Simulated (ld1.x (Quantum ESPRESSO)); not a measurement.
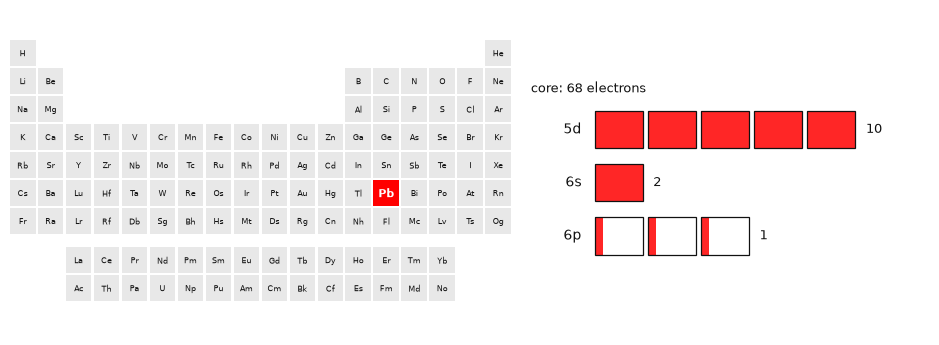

Left, the place of lead in the periodic table; right, the valence shells of the reference configuration: a box for each of the 2l + 1 orbitals, shaded by the share of the shell that is filled, with the electron count at the right.

Pseudopotential generation: Pb (part 1 of 2)

- system: lead (Pb, Z = 82), core [Xe] 4f14, reference valence 5d10 6s2 6p1 (an ion of charge +1), valence charge 14.
- method: TM potential, PBE, scalar-relativistic, made with ld1.x (Quantum ESPRESSO) 7.5

### The input
```
 &input
   title='Pb', zed=82., rel=1, dft='PBE', iswitch=3,
   config='[Xe] 4f14 5d10 6s2 6p1',
   nld=3, rlderiv=2.20, eminld=-4.0, emaxld=5.0, deld=0.02
 /
 &inputp
   pseudotype=2, tm=.true., lloc=-2, rcloc=1.70,
   nlcc=.false.,
   file_pseudopw='Pb.UPF', file_wfcaegen='ae.wfc', file_wfcncgen='nc.wfc', file_beta='beta', file_chi='chi'
 /
3
6S  1  0   2.00   0.00  2.00  2.00  0.0
6P  2  1   1.00   0.00  1.90  1.90  0.0
5D  3  2  10.00   0.00  2.00  2.00  0.0
 &test
   configts(1)='5d10 6s2 6p1'
 /
```

### Input of the test run
```
 &input
   title='Pb', zed=82., rel=1, dft='PBE', iswitch=2,
   config='[Xe] 4f14 5d10 6s2 6p1'
 /
 &test
   file_pseudo='Pb.UPF', nconf=8,
   configts(1)='5d10 6s2 6p1',
   configts(2)='5d10 6s2 6p2',
   configts(3)='5d10 6s2 6p0',
   configts(4)='5d10 6s1 6p0',
   configts(5)='5d10 6s2 6p2.3',
   configts(6)='5d10 6s0 6p0',
   configts(7)='5d10 6s1 6p3',
   configts(8)='5d9 6s2 6p3'
 /
```

Run as:
```bash
ld1.x < Pb.in > Pb.out
```

### Output
```
     Program LD1 v.7.5
     --------------------------- All-electron run ----------------------------

     Pb
     scalar relativistic calculation

     atomic number is 82.00
     dft =PBE   lsd =0 sic =0 latt =0  beta=0.20 tr2=1.0E-14
     Exchange-correlation= PBE
                           (   1   4   3   4   0   0   0)
     mesh =1281 r(mesh) =  98.81810 a.u. xmin = -7.00 dx = 0.01250
     1 Ry =  13.60569312 eV, c = 137.03599908

     n l     nl                  e(Ry)          e(Ha)          e(eV)
     1 0     1S 1( 2.00)     -6478.6369     -3239.3184    -88146.3450
     2 0     2S 1( 2.00)     -1159.2244      -579.6122    -15772.0516
     2 1     2P 1( 6.00)      -994.2123      -497.1062    -13526.9477
     3 0     3S 1( 2.00)      -278.7052      -139.3526     -3791.9778
     3 1     3P 1( 6.00)      -231.4026      -115.7013     -3148.3921
     4 0     4S 1( 2.00)       -63.5396       -31.7698      -864.5006
     4 1     4P 1( 6.00)       -48.0417       -24.0208      -653.6406
     3 2     3D 1(10.00)      -183.2161       -91.6080     -2492.7820
     5 0     5S 1( 2.00)       -11.1616        -5.5808      -151.8614
     5 1     5P 1( 6.00)        -6.8750        -3.4375       -93.5391
     4 2     4D 1(10.00)       -30.1197       -15.0599      -409.8000
     4 3     4F 1(14.00)       -10.3338        -5.1669      -140.5987
     5 2     5D 1(10.00)        -2.1206        -1.0603       -28.8521
     6 0     6S 1( 2.00)        -1.4132        -0.7066       -19.2274
     6 1     6P 1( 1.00)        -0.7244        -0.3622        -9.8562

     final scf error:  5.3E-15 reached in  28 iterations

     Etot =  -41763.341466 Ry,  -20881.670733 Ha, -568219.207784 eV

     Ekin =   47221.810393 Ry,   23610.905196 Ha,  642485.460915 eV
     Encl = -104246.211916 Ry,  -52123.105958 Ha,-1418341.968559 eV
     Eh   =   16033.452993 Ry,    8016.726497 Ha,  218146.241125 eV
     Exc  =    -772.392937 Ry,    -386.196468 Ha,  -10508.941266 eV

     normalization and overlap integrals

     s(1S/1S) =  1.000000  <r> =   0.0160  <r2> =    0.0004  r(max) =   0.0099
     s(2S/2S) =  1.000000  <r> =   0.0676  <r2> =    0.0054  r(max) =   0.0575
     s(2P/2P) =  1.000000  <r> =   0.0614  <r2> =    0.0046  r(max) =   0.0476
     s(3S/3S) =  1.000000  <r> =   0.1745  <r2> =    0.0348  r(max) =   0.1601
     s(3P/3P) =  1.000000  <r> =   0.1765  <r2> =    0.0361  r(max) =   0.1622
     s(4S/4S) =  1.000000  <r> =   0.3842  <r2> =    0.1665  r(max) =   0.3609
     s(4P/4P) =  1.000000  <r> =   0.4100  <r2> =    0.1909  r(max) =   0.3842
     s(3D/3D) =  1.000000  <r> =   0.1599  <r2> =    0.0299  r(max) =   0.1311
     s(5S/5S) =  1.000000  <r> =   0.8535  <r2> =    0.8161  r(max) =   0.7932
     s(5P/5P) =  1.000000  <r> =   0.9771  <r2> =    1.0769  r(max) =   0.8766
     s(4D/4D) =  1.000000  <r> =   0.4310  <r2> =    0.2143  r(max) =   0.3890
     s(4F/4F) =  1.000000  <r> =   0.4539  <r2> =    0.2467  r(max) =   0.3520
     s(5D/5D) =  1.000000  <r> =   1.3002  <r2> =    1.9666  r(max) =   1.0707
     s(6S/6S) =  1.000000  <r> =   2.2449  <r2> =    5.6905  r(max) =   1.9509
     s(6P/6P) =  1.000000  <r> =   3.0155  <r2> =   10.3757  r(max) =   2.5050

     ------------------------ End of All-electron run ------------------------

     --------------------- Generating NC pseudopotential ---------------------

      Generating local potential from pseudized AE potential:
      Matching radius rcloc =   1.7000
      Enforcing V''(0)=0 (lloc=-2)

      Local pseudo, rcloc= 1.679 Estimated cut-off energy=    11.49 Ry

      Wfc   6S  rcut= 2.000  Using Troullier-Martins method

      Wfc   6P  rcut= 1.903  Using Troullier-Martins method

      Wfc   5D  rcut= 2.000  Using Troullier-Martins method

     ------------------- End of pseudopotential generation -------------------

     --------------------------- All-electron run ----------------------------

     Pb
     scalar relativistic calculation

     atomic number is 82.00
     dft =PBE   lsd =0 sic =0 latt =0  beta=0.20 tr2=1.0E-14
     Exchange-correlation= PBE
                           (   1   4   3   4   0   0   0)
     mesh =1281 r(mesh) =  98.81810 a.u. xmin = -7.00 dx = 0.01250
     1 Ry =  13.60569312 eV, c = 137.03599908

     n l     nl                  e(Ry)          e(Ha)          e(eV)
     1 0     1S 1( 2.00)     -6478.6369     -3239.3184    -88146.3450
     2 0     2S 1( 2.00)     -1159.2244      -579.6122    -15772.0516
     2 1     2P 1( 6.00)      -994.2123      -497.1062    -13526.9477
     3 0     3S 1( 2.00)      -278.7052      -139.3526     -3791.9778
     3 1     3P 1( 6.00)      -231.4026      -115.7013     -3148.3921
     4 0     4S 1( 2.00)       -63.5396       -31.7698      -864.5006
     4 1     4P 1( 6.00)       -48.0417       -24.0208      -653.6406
     3 2     3D 1(10.00)      -183.2161       -91.6080     -2492.7820
     5 0     5S 1( 2.00)       -11.1616        -5.5808      -151.8614
     5 1     5P 1( 6.00)        -6.8750        -3.4375       -93.5391
     4 2     4D 1(10.00)       -30.1197       -15.0599      -409.8000
     4 3     4F 1(14.00)       -10.3338        -5.1669      -140.5987
     5 2     5D 1(10.00)        -2.1206        -1.0603       -28.8521
     6 0     6S 1( 2.00)        -1.4132        -0.7066       -19.2274
     6 1     6P 1( 1.00)        -0.7244        -0.3622        -9.8562

     final scf error:  5.3E-15 reached in  28 iterations

     Etot =  -41763.341466 Ry,  -20881.670733 Ha, -568219.207784 eV

     Ekin =   47221.810393 Ry,   23610.905196 Ha,  642485.460915 eV
     Encl = -104246.211916 Ry,  -52123.105958 Ha,-1418341.968559 eV
     Eh   =   16033.452993 Ry,    8016.726497 Ha,  218146.241125 eV
     Exc  =    -772.392937 Ry,    -386.196468 Ha,  -10508.941266 eV

     normalization and overlap integrals

     s(1S/1S) =  1.000000  <r> =   0.0160  <r2> =    0.0004  r(max) =   0.0099
     s(2S/2S) =  1.000000  <r> =   0.0676  <r2> =    0.0054  r(max) =   0.0575
     s(2P/2P) =  1.000000  <r> =   0.0614  <r2> =    0.0046  r(max) =   0.0476
     s(3S/3S) =  1.000000  <r> =   0.1745  <r2> =    0.0348  r(max) =   0.1601
     s(3P/3P) =  1.000000  <r> =   0.1765  <r2> =    0.0361  r(max) =   0.1622
     s(4S/4S) =  1.000000  <r> =   0.3842  <r2> =    0.1665  r(max) =   0.3609
     s(4P/4P) =  1.000000  <r> =   0.4100  <r2> =    0.1909  r(max) =   0.3842
     s(3D/3D) =  1.000000  <r> =   0.1599  <r2> =    0.0299  r(max) =   0.1311
     s(5S/5S) =  1.000000  <r> =   0.8535  <r2> =    0.8161  r(max) =   0.7932
     s(5P/5P) =  1.000000  <r> =   0.9771  <r2> =    1.0769  r(max) =   0.8766
     s(4D/4D) =  1.000000  <r> =   0.4310  <r2> =    0.2143  r(max) =   0.3890
     s(4F/4F) =  1.000000  <r> =   0.4539  <r2> =    0.2467  r(max) =   0.3520
     s(5D/5D) =  1.000000  <r> =   1.3002  <r2> =    1.9666  r(max) =   1.0707
     s(6S/6S) =  1.000000  <r> =   2.2449  <r2> =    5.6905  r(max) =   1.9509
     s(6P/6P) =  1.000000  <r> =   3.0155  <r2> =   10.3757  r(max) =   2.5050

     ------------------------ End of All-electron run ------------------------

     Computing logarithmic derivative in   2.19691
     Computing logarithmic derivative in   2.19691
     Computing the partial wave expansion
     R is outside the sphere for l=    0 j= 0.00
     R is outside the sphere for l=    1 j= 0.00
     R is outside the sphere for l=    2 j= 0.00

     ---------------------- Testing the pseudopotential ----------------------

     Pb
     scalar relativistic calculation

     atomic number is 82.00   valence charge is 14.00
     dft =PBE   lsd =0 sic =0 latt =0  beta=0.20 tr2=1.0E-14
     mesh =1281 r(mesh) =  98.81810 xmin = -7.00 dx = 0.01250

     n l     nl             e AE (Ry)        e PS (Ry)    De AE-PS (Ry)
     3 2     5D   1(10.00)       -2.12059       -2.12060        0.00000
     1 0     6S   1( 2.00)       -1.41319       -1.41319        0.00001
     2 1     6P   1( 1.00)       -0.72442       -0.72441       -0.00001

     eps = 4.5E-15  iter = 15

     Etot =  -41763.341466 Ry,  -20881.670733 Ha, -568219.207784 eV
     Etotps =  -119.023576 Ry,     -59.511788 Ha,   -1619.398246 eV

     Ekin =      71.027597 Ry,      35.513798 Ha,     966.379688 eV
     Encl =    -249.844931 Ry,    -124.922466 Ha,   -3399.313465 eV
     Ehrt =      98.487755 Ry,      49.243877 Ha,    1339.994169 eV
     Ecxc =     -14.134547 Ry,      -7.067274 Ha,    -192.310312 eV
     Epseu=     -24.559449 Ry,     -12.279724 Ha,    -334.148326 eV

     ---------------------- End of pseudopotential test ----------------------
```

### Output of the test run (extracts)
```
     ---------------------- Testing the pseudopotential ----------------------

     Pb
     scalar relativistic calculation

     atomic number is 82.00   valence charge is 14.00
     dft =PBE   lsd =0 sic =0 latt =0  beta=0.20 tr2=1.0E-14
     mesh =1281 r(mesh) =  98.81810 xmin = -7.00 dx = 0.01250

     n l     nl             e AE (Ry)        e PS (Ry)    De AE-PS (Ry)
     3 2     5D   1(10.00)       -2.12059       -2.12060        0.00000
     1 0     6S   1( 2.00)       -1.41319       -1.41319        0.00001
     2 1     6P   1( 1.00)       -0.72442       -0.72441       -0.00001

     eps = 7.7E-15  iter = 14

     Etot =  -41763.341467 Ry,  -20881.670733 Ha, -568219.207784 eV
     Etotps =  -119.023576 Ry,     -59.511788 Ha,   -1619.398243 eV

     Ekin =      71.027597 Ry,      35.513799 Ha,     966.379690 eV
     Encl =    -249.844931 Ry,    -124.922466 Ha,   -3399.313463 eV
     Ehrt =      98.487755 Ry,      49.243877 Ha,    1339.994168 eV
     Ecxc =     -14.134547 Ry,      -7.067274 Ha,    -192.310312 eV
     Epseu=     -24.559449 Ry,     -12.279724 Ha,    -334.148326 eV

     ---------------------- End of pseudopotential test ----------------------

     ---------------------- Testing the pseudopotential ----------------------

     Pb
     scalar relativistic calculation

     atomic number is 82.00   valence charge is 14.00
     dft =PBE   lsd =0 sic =0 latt =0  beta=0.20 tr2=1.0E-14
     mesh =1281 r(mesh) =  98.81810 xmin = -7.00 dx = 0.01250

     n l     nl             e AE (Ry)        e PS (Ry)    De AE-PS (Ry)
     3 2     5D   1(10.00)       -1.55649       -1.56017        0.00369
     1 0     6S   1( 2.00)       -0.88491       -0.88592        0.00101
     2 1     6P   1( 2.00)       -0.25706       -0.25765        0.00059

     eps = 1.0E-14  iter = 42

     Etot =  -41763.824751 Ry,  -20881.912375 Ha, -568225.783202 eV
     Etotps =  -119.507446 Ry,     -59.753723 Ha,   -1625.981643 eV
     dEtot_ae =      -0.483284 Ry
     dEtot_ps =      -0.483871 Ry,   Delta E=       0.000587 Ry

     Ekin =      71.167447 Ry,      35.583723 Ha,     968.282440 eV
     Encl =    -257.688449 Ry,    -128.844224 Ha,   -3506.029953 eV
     Ehrt =     105.959948 Ry,      52.979974 Ha,    1441.658537 eV
     Ecxc =     -14.518707 Ry,      -7.259353 Ha,    -197.537069 eV
     Epseu=     -24.427686 Ry,     -12.213843 Ha,    -332.355597 eV

     ---------------------- End of pseudopotential test ----------------------

     ---------------------- Testing the pseudopotential ----------------------

     Pb
     scalar relativistic calculation

     atomic number is 82.00   valence charge is 14.00
     dft =PBE   lsd =0 sic =0 latt =0  beta=0.20 tr2=1.0E-14
     mesh =1281 r(mesh) =  98.81810 xmin = -7.00 dx = 0.01250

     n l     nl             e AE (Ry)        e PS (Ry)    De AE-PS (Ry)
     3 2     5D   1(10.00)       -2.78165       -2.77709       -0.00456
     1 0     6S   1( 2.00)       -2.01698       -2.01555       -0.00143
     2 1     6P   1( 0.00)       -1.26226       -1.26134       -0.00093

     eps = 6.7E-15  iter = 31

     Etot =  -41762.353306 Ry,  -20881.176653 Ha, -568205.763176 eV
     Etotps =  -118.035440 Ry,     -59.017720 Ha,   -1605.953974 eV
     dEtot_ae =       0.988160 Ry
     dEtot_ps =       0.988136 Ry,   Delta E=       0.000025 Ry

     Ekin =      70.856960 Ry,      35.428480 Ha,     964.058059 eV
     Encl =    -240.611403 Ry,    -120.305701 Ha,   -3273.684909 eV
     Ehrt =      90.315295 Ry,      45.157648 Ha,    1228.802188 eV
     Ecxc =     -13.685275 Ry,      -6.842637 Ha,    -186.197649 eV
     Epseu=     -24.911018 Ry,     -12.455509 Ha,    -338.931663 eV

     ---------------------- End of pseudopotential test ----------------------

     ---------------------- Testing the pseudopotential ----------------------

     Pb
     scalar relativistic calculation

     atomic number is 82.00   valence charge is 14.00
     dft =PBE   lsd =0 sic =0 latt =0  beta=0.20 tr2=1.0E-14
     mesh =1281 r(mesh) =  98.81810 xmin = -7.00 dx = 0.01250

     n l     nl             e AE (Ry)        e PS (Ry)    De AE-PS (Ry)
     3 2     5D   1(10.00)       -3.63340       -3.62151       -0.01189  !
     1 0     6S   1( 1.00)       -2.75538       -2.75169       -0.00370
     2 1     6P   1( 0.00)       -1.91770       -1.91675       -0.00095

     eps = 6.5E-15  iter = 22

     Etot =  -41759.971226 Ry,  -20879.985613 Ha, -568173.353323 eV
     Etotps =  -115.655119 Ry,     -57.827560 Ha,   -1573.568059 eV
     dEtot_ae =       3.370241 Ry
     dEtot_ps =       3.368456 Ry,   Delta E=       0.001784 Ry

     Ekin =      71.357505 Ry,      35.678752 Ha,     970.868311 eV
     Encl =    -228.492396 Ry,    -114.246198 Ha,   -3108.797417 eV
     Ehrt =      80.555866 Ry,      40.277933 Ha,    1096.018394 eV
     Ecxc =     -13.005991 Ry,      -6.502996 Ha,    -176.955527 eV
     Epseu=     -26.070103 Ry,     -13.035052 Ha,    -354.701821 eV

     ---------------------- End of pseudopotential test ----------------------
```

(Continued in part 2.) Outcome of the run: generated, with a spurious state above the valence levels.

Cost: the run behind this took 1.7 s on one thread (processor not recorded).
